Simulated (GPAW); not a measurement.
**Magnetic state of 1 ML Fe on Ir(001), 3 substrate layers from several starts**

Aim: find out whether 1 ML Fe on Ir(001), 3 substrate layers carries moments, and which collinear order costs least.

Main program and level: GPAW 26.7.0; PBE; plane waves with GPAW's PAW setups, scalar-relativistic.

### 1. The starting structure

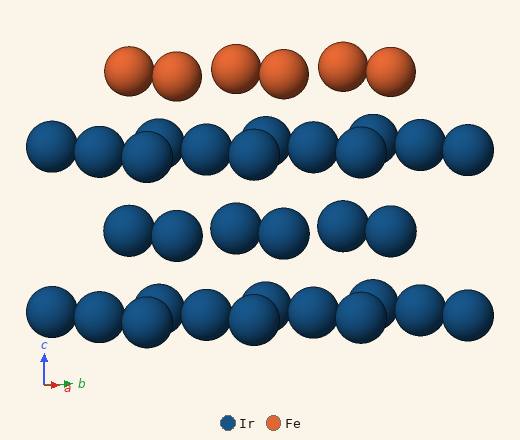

The cell as given, from the side, with the c axis up (iridium blue, iron orange). 2×3×1 cells are drawn. Some periodic images of atoms are drawn too.

The cell holds 4 atoms: 3 Ir and 1 Fe. Its edges and angles: a = 2.709 Å, b = 2.709 Å, c = 19.611 Å, α = 90.0°, β = 90.0°, γ = 90.0°. pseudomorphic film on the substrate's lattice, hard-sphere layer spacings, unrelaxed, 14 A of vacuum. Vacuum lies along c.

### 2. Run 1 (ferro +)

Parallel moments need no larger cell; this start tests for a ferromagnetic state only.

order1.py reads:

```python
import json
import numpy as np
from ase import Atoms
from ase.parallel import paropen, parprint
from gpaw import GPAW

atoms = Atoms(['Ir', 'Ir', 'Ir', 'Fe'],
    cell=[[2.709068, 0.0, 0.0],
         [0.0, 2.709068, 0.0],
         [0.0, 0.0, 19.6106]],
    scaled_positions=[[0.0, 0.0, 0.35695],
         [0.5, 0.5, 0.454632],
         [0.0, 0.0, 0.552314],
         [0.5, 0.5, 0.64305]],
    pbc=True,
    magmoms=[0.0, 0.0, 0.0, 2.8])
atoms.calc = GPAW(mode={'name': 'pw', 'ecut': 500},
    xc='PBE',
    kpts={'size': (12, 12, 1), 'gamma': True},
    occupations={'name': 'fermi-dirac', 'width': 0.05},
    convergence={'density': 1e-05, 'energy': 1e-05},
    maxiter=250,
    symmetry={'tolerance': 1e-4},
    txt='order1.txt')
e = atoms.get_potential_energy(force_consistent=True)
res = {'free_energy': e, 'energy_sigma0': atoms.get_potential_energy(), 'fermi_energy': atoms.calc.get_fermi_level()}
res['moments'] = atoms.get_magnetic_moments().tolist()
res['total'] = atoms.get_magnetic_moment()
parprint('site moments (muB):', np.round(res['moments'], 3))
parprint(f"total moment: {res['total']:.3f} muB")
parprint(f'free energy: {e:.6f} eV')
atoms.calc.write('order1.gpw')
with paropen('results.json', 'w') as f:
    json.dump(res, f)
```

Run with:

```
$ OMP_NUM_THREADS=1 mpirun -n 4 gpaw python order1.py > order1.log
```

Numbers of over 12 decimals in the logs are rounded to 6 here.

Output:

```text
site moments (muB): [ 0.101 -0.09   0.083  2.831]
total moment: 3.047 muB
free energy: -34.706930 eV

--- order1.txt ---
Input parameters:
  mode=PW(ecut=500),
  convergence={'density': 1e-05, 'energy': 1e-05},
  kpts=MonkhorstPack(size=(12, 12, 1), gamma=True),
  maxiter=250,
  occupations=Occupations(name='fermi-dirac', width=0.05),
  symmetry=Symmetry(tolerance=0.0001),
  xc=XC(name='PBE')

Diagonalizing LCAO Hamiltonian
Converting LCAO to pw mode
   .------.
  /|      |
 * |      |
 | |      |
 | |      |
 | |      |
 | |      |
 | |      |
 | |      |
 | |      |
 | |  Fe  |
 | |      |
 | |      |
 Ir|      |
 | |  Ir  |
 | |      |
 | |      |
 Ir|      |
 | |      |
 | |      |
 | |      |
 | |      |
 | |      |
 | |      |
 | .------.
 |/      /
 *------*

Atoms  # Å, Bohr magnetons
|   | symbol |        x |        y |         z |    initial magnetic moments |
|---|--------|----------|----------|-----------|-----------------------------|
| 0 |     Ir | 0.000000 | 0.000000 |  7.000004 | ( 0.0000,  0.0000,  0.0000) |
| 1 |     Ir | 1.354534 | 1.354534 |  8.915606 | ( 0.0000,  0.0000,  0.0000) |
| 2 |     Ir | 0.000000 | 0.000000 | 10.831209 | ( 0.0000,  0.0000,  0.0000) |
| 3 |     Fe | 1.354534 | 1.354534 | 12.610596 | ( 0.0000,  0.0000,  2.8000) |

Unit cell  # Å
| periodic |        x |        y |         z |   lengths |    angles |
|----------|----------|----------|-----------|-----------|-----------|
|      yes | 2.709068 | 0.000000 |  0.000000 |  2.709068 | 90.000000 |
|      yes | 0.000000 | 2.709068 |  0.000000 |  2.709068 | 90.000000 |
|      yes | 0.000000 | 0.000000 | 19.610600 | 19.610600 | 90.000000 |

Number of symmetries: 8

BZ-sampling:
  Number of BZ points: 144
  Number of IBZ points: 28

  Monkhorst-Pack size: [12, 12, 1]
  Monkhorst-Pack shift: [0.041667, 0.041667, 0.0]

K-points  # in reciprocal-cell coordinates
|     |                                coordinates |     weight |
|-----|--------------------------------------------|------------|
|   0 | ( -0.00000000,  -0.00000000,   0.00000000) | 0.00694444 |
|   1 | (  0.08333333,  -0.00000000,   0.00000000) | 0.02777778 |
|   2 | (  0.08333333,   0.08333333,   0.00000000) | 0.02777778 |
|   3 | (  0.16666667,  -0.00000000,   0.00000000) | 0.02777778 |
|   4 | (  0.16666667,   0.08333333,   0.00000000) | 0.05555556 |
|   5 | (  0.16666667,   0.16666667,   0.00000000) | 0.02777778 |
|   6 | (  0.25000000,  -0.00000000,   0.00000000) | 0.02777778 |
|   7 | (  0.25000000,   0.08333333,   0.00000000) | 0.05555556 |
|   8 | (  0.25000000,   0.16666667,   0.00000000) | 0.05555556 |
|   9 | (  0.25000000,   0.25000000,   0.00000000) | 0.02777778 |
| ... |                                            |            |
|  27 | (  0.50000000,   0.50000000,   0.00000000) | 0.00694444 |

Plane wave coefficients: 3686
Cutoff: 500.0 eV

Spin-components: 2 (collinear spins)
Bands:           38
Projectors:      24
Spin-degeneracy: 1
Datatype:        complex128

Parallelization:
  kpt:    4
  domain: 1
  band:   1

Density:
  Valence electrons: 53.0
  Components: 2
  Grid points: [ 14  14 105]
  Charge: 0.0  # |e|

Potential:
  Grid points: [ 14  14 105]

species:
  Ir:
    name:    Iridium
    Z:       77.0
    valence: 15
    core:    62
    charge:  0.0  # [|e|]
    compensation charges:
      type: gauss
      rc: 0.40  # [Å]
      lmax: 2
    cutoffs:
      filter: 2.40  # [Å]
      core: 2.36  # [Å]
    projectors
    | kind |    occ | energy [eV] | rcut [Å] |
    |------|--------|-------------|----------|
    |   6s |  2.000 |      -6.307 |    1.296 |
    |   5p |  6.000 |     -54.741 |    1.328 |
    |   6p |  0.000 |      -1.224 |    1.328 |
    |   5d |  7.000 |      -7.169 |    1.286 |
    |    s |        |      20.905 |    1.296 |
    |    d |        |      20.043 |    1.286 |

    Using partial waves for Ir as LCAO basis

  Fe:
    name:    Iron
    Z:       26.0
    valence: 8
    core:    18
    charge:  0.0  # [|e|]
    compensation charges:
      type: gauss
      rc: 0.33  # [Å]
      lmax: 2
    cutoffs:
      filter: 2.06  # [Å]
      core: 2.67  # [Å]
    projectors
    | kind |    occ | energy [eV] | rcut [Å] |
    |------|--------|-------------|----------|
    |   4s |  2.000 |      -5.291 |    1.164 |
    |   4p |  0.000 |      -1.326 |    1.058 |
    |   3d |  6.000 |      -7.505 |    1.058 |
    |    s |        |      21.920 |    1.164 |
    |    p |        |      25.885 |    1.058 |
    |    d |        |      19.706 |    1.058 |

    Using partial waves for Fe as LCAO basis

Reference energy: -1488074.002607  # eV

eigensolver:
  PPCG
  Converge bands: occupied
  niter=2

density mixing:
  MSR1-Mixer
  Pratt-step length: 0.05
  Maximum mixing coefficient: 0.75
  Old densities: 10
  SVD Regularization: 0.005
  Good broyden scale: 1.0
  Trust region scale: 1.0
  Backstep threshold: 4.0
  History deletion threshold: 6.0
  Fourier metric: weight=20.0, sigma=0.015

occupation numbers:
  Fermi-Dirac:
    width: 0.0500  # eV

poisson solver:
  ecut: 4000.0  # eV

xc functional:
  name: PBE with 2 nearest neighbor stencil

convergence criteria:
- Maximum integral of absolute [dens]ity change: 1e-05 electrons / valence electron
- Maximum [total energy] change in last 3 cyles: 1e-05 eV / valence electron
- Maximum integral of absolute [eigenst]ate change: 4e-08 eV^2 / valence electron
maximum number of iterations: 250

SCF iterations
|iter     |      energy | eigst |  dens |  magmom |
|---------|-------------|-------|-------|---------|
|iter:   1|       0s |  -36.522353 | +0.26 |       |  +2.8021|
|iter:   2|       3s |  -48.700731 | -0.86 | -0.90 |  +2.7449|
|iter:   3|       5s |  -35.347135 | -1.32 | -0.70 |  +2.7543|
|iter:   4|       8s |  -35.029686 | -2.37 | -1.17 |  +2.7683|
|iter:   5|      11s |  -34.796626 | -2.39 | -1.23 |  +2.7590|
|iter:   6|      14s |  -34.696324 | -2.22 | -1.35 |  +2.7707|
|iter:   7|      17s |  -34.601169 | -2.08 | -1.40 |  +2.7886|
|iter:   8|      20s |  -34.585149 | -3.05 | -1.51 |  +2.7901|
|iter:   9|      23s |  -34.584195 | -2.92 | -1.57 |  +2.8048|
|iter:  10|      26s |  -34.616067 | -2.91 | -1.70 |  +2.8174|
|iter:  11|      29s |  -34.639226 | -3.38 | -1.78 |  +2.8157|
|iter:  12|      32s |  -34.670668 | -3.12 | -1.88 |  +2.8313|
|iter:  13|      35s |  -34.688841 | -2.99 | -1.95 |  +2.8557|
|iter:  14|      38s |  -34.684962 | -3.54 | -1.96 |  +2.8971|
|iter:  15|      41s |  -34.688064 | -3.76 | -2.19 |  +2.9820|
|iter:  16|      44s |  -34.687988 | -3.91 | -2.42 |  +3.0546|
|iter:  17|      47s |  -34.687894c| -5.00 | -2.97 |  +3.0549|
|iter:  18|      50s |  -34.687888c| -5.50 | -3.43 |  +3.0527|
|iter:  19|      53s |  -34.687913c| -5.80 | -3.33 |  +3.0521|
|iter:  20|      56s |  -34.687908c| -6.24 | -3.56 |  +3.0501|
|iter:  21|      59s |  -34.687895c| -6.74 | -3.88 |  +3.0490|
|iter:  22|      62s |  -34.687900c| -7.07 | -4.01 |  +3.0486|
|iter:  23|      65s |  -34.687901c| -7.65c| -4.43 |  +3.0479|
|iter:  24|      68s |  -34.687900c| -7.75c| -4.65 |  +3.0476|
|iter:  25|      69s |  -34.687901c| -8.14c| -5.05c|  +3.0474|

Converged in 25 steps
Energy contributions relative to reference atoms: (reference = -1488074.002607)

Energy contributions:
  Kinetic:          17.167274
  Coulomb:         -15.302746
  Zero:             -0.626295
  External:          0.000000
  Xc:              -35.907104
  Entropy:          -0.038059
  Spinorbit:         0.000000
  ----------------------------
  Free energy:     -34.706930
  Extrapolated:    -34.687901

dipole moment: (-19.628988, -19.628988, 0.087058)  # |e|*Ang

Total magnetic moment: (0.000000, 0.000000, 3.047386)

Local magnetic moments
|        x |        y |         z |
|----------|----------|-----------|
| 0.000000 | 0.000000 |  0.100614 |  # Ir   0
| 0.000000 | 0.000000 | -0.089603 |  # Ir   1
| 0.000000 | 0.000000 |  0.082823 |  # Ir   2
| 0.000000 | 0.000000 |  2.830734 |  # Fe   3

Fermi level: 2.169
Eigenvalues  # (at kpt = [-0.000, -0.000, 0.000])
| band index |      eig [eV] | occ [0-1] |      eig [eV] | occ [0-1] |
|------------|---------------|-----------|---------------|-----------|
|          0 |       -47.706 |     1.000 |       -47.735 |     1.000 |
|        ... |               |           |               |           |
|         18 |        -0.856 |     1.000 |         0.164 |     1.000 |
|         19 |        -0.346 |     1.000 |         0.561 |     1.000 |
|         20 |        -0.046 |     1.000 |         0.876 |     1.000 |
|         21 |        -0.046 |     1.000 |         0.876 |     1.000 |
|         22 |         0.115 |     1.000 |         1.158 |     1.000 |
|         23 |         0.482 |     1.000 |         1.477 |     1.000 |
|         24 |         0.733 |     1.000 |         2.337 |     0.034 |
|         25 |         1.410 |     1.000 |         2.432 |     0.005 |
|         26 |         1.410 |     1.000 |         2.554 |     0.000 |
|         27 |         1.565 |     1.000 |         2.667 |     0.000 |
|         28 |         2.209 |     0.310 |         2.667 |     0.000 |
|         29 |         2.531 |     0.001 |         3.214 |     0.000 |
|         30 |         3.153 |     0.000 |         3.691 |     0.000 |
|         31 |         3.153 |     0.000 |         3.691 |     0.000 |
|         32 |         3.189 |     0.000 |         3.964 |     0.000 |
|         33 |         3.754 |     0.000 |         3.981 |     0.000 |
|        ... |               |           |               |           |
|         37 |        10.174 |     0.000 |        10.268 |     0.000 |

No gap
No difference between direct/indirect transitions
```

The job ended after 77 s (4 MPI ranks of Arm Neoverse V1, shared host; peak memory 0.96 GiB; 5.1 min of CPU time).

Spin moment in the augmentation sphere by atom:

| atom | spin moment in the augmentation sphere (μB) |
| --- | --- |
| Ir1 | 0.10 |
| Ir2 | -0.09 |
| Ir3 | 0.08 |
| Fe4 | 2.83 |

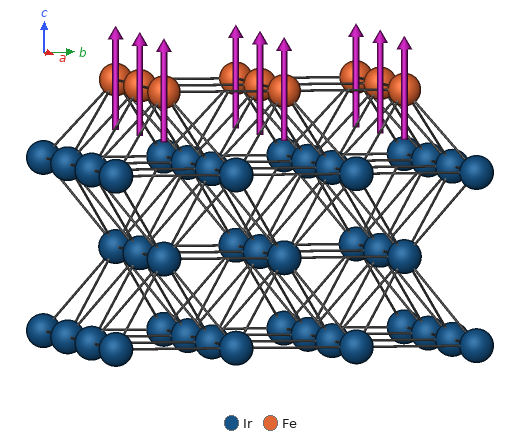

Spin moment in the augmentation sphere as arrows, the longest 2.83 μB. Up and down stand for the sign. Arrows give size and sign along the axis of quantisation, drawn up and down the page. 3×3×1 cells are drawn. Some periodic images of atoms are drawn too.

Read from the output:

```
magnetization : 3.047 μB
final state   : ferromagnetic
```

After 25 cycles the largest moment stands at 2.83 μB.

(Continued in part 2 of 2.)

[Logs and program files are shortened in this print: banners, set-up blocks, solver, clock and traceback lines can be left out without a mark of their own.]

[Logs are printed without paths, hosts, clocks, repeated set-up lines and the standing remarks that a program may print on its own settings, such as how far it seeks lower states.]

[Hosts, paths, dates, database ids (printed as entryN), source tags and the programs' standing remarks are cut or masked in the printed files.]

[Where a cell is said to come from a database of computed structures, the database is the Materials Project.]
